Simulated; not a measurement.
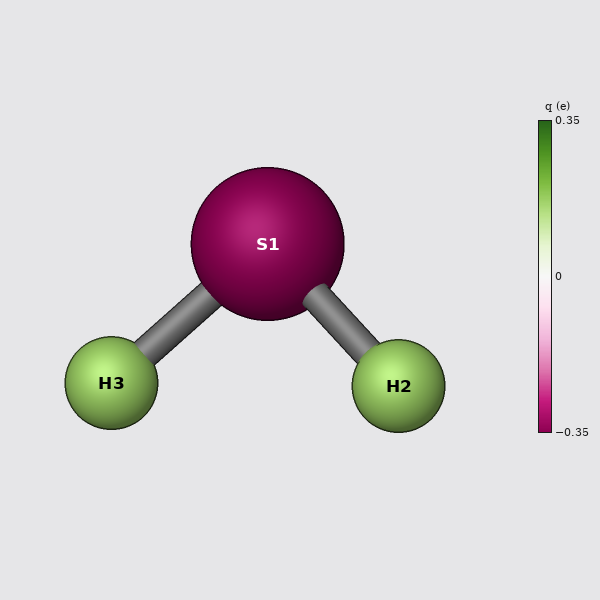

Atoms are coloured by their Mulliken charges. The geometry was computed by an optimisation with PBE0-D4/def2-TZVP. Properties computed with RKS PBE0-D4/def2-TZVP.

List the Mulliken charges.

```csv
atom,value (e)
S1,−0.35
H2,0.17
H3,0.17
```

Mulliken values depend strongly on the basis set and can even reverse the polarity of a bond.

Timing: the PBE0-D4/def2-TZVP relaxation behind this (3 atoms in its input) took 0.75 s of wall time on 2 threads (processor not recorded). The program was a development build.
